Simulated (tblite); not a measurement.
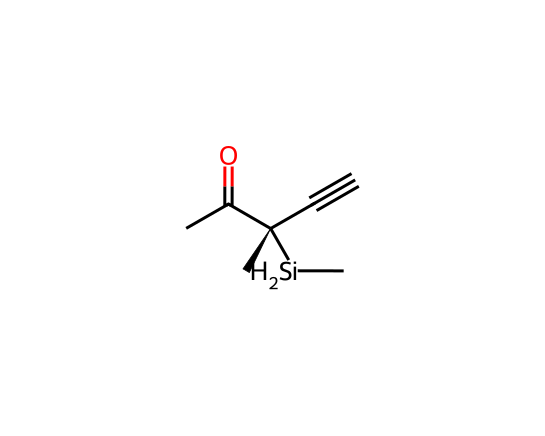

The drawing above gives the connectivity. The geometry was computed by an optimisation with GFN2-xTB. A GFN2-xTB frequency run at this geometry shows a minimum.

What does the molecule look like in three dimensions?

Formula C₇H₁₂OSi. As SMILES it reads `C#C[C@](C)([SiH2]C)C(C)=O`. It has no ring. Among its groups: ketone, alkyne, Si–H bond. The point group is C1. Coordination: 2 C linear; 4 C tetrahedral; 1 Si tetrahedral; 1 C trigonal planar.

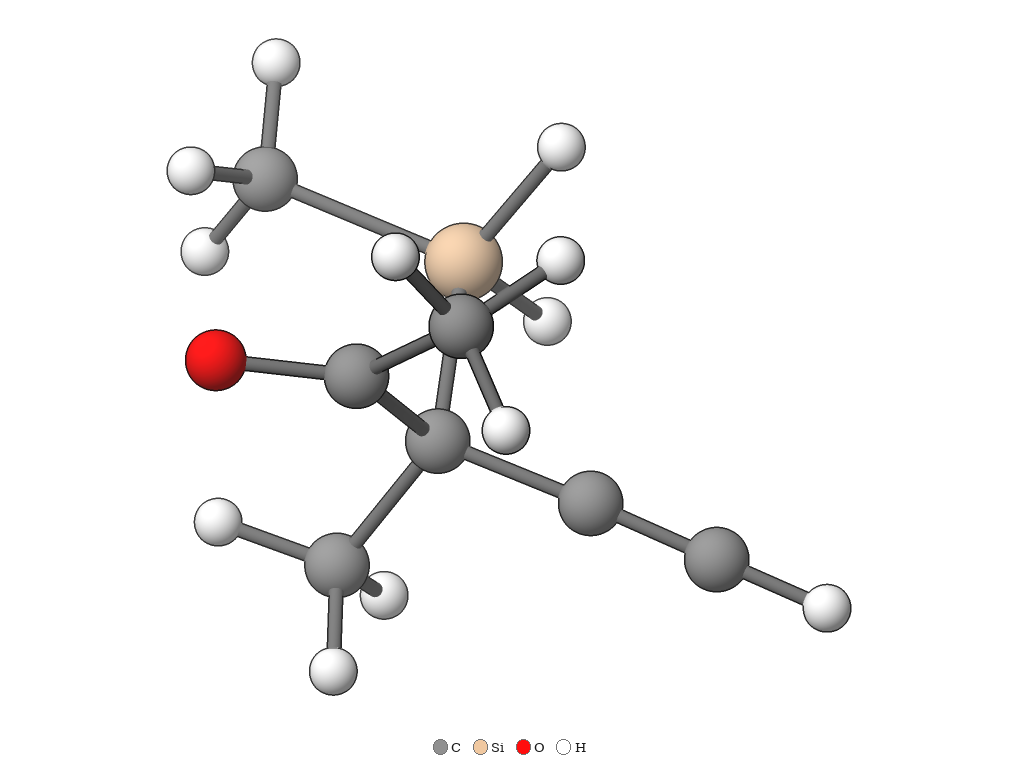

The GFN2-xTB harmonic vibrations run behind this (21 atoms in its input) took 1.5 s of wall time on one thread of Arm Neoverse N1, with a peak memory of 0.18 GiB. The host was shared with other jobs, which can slow a run.
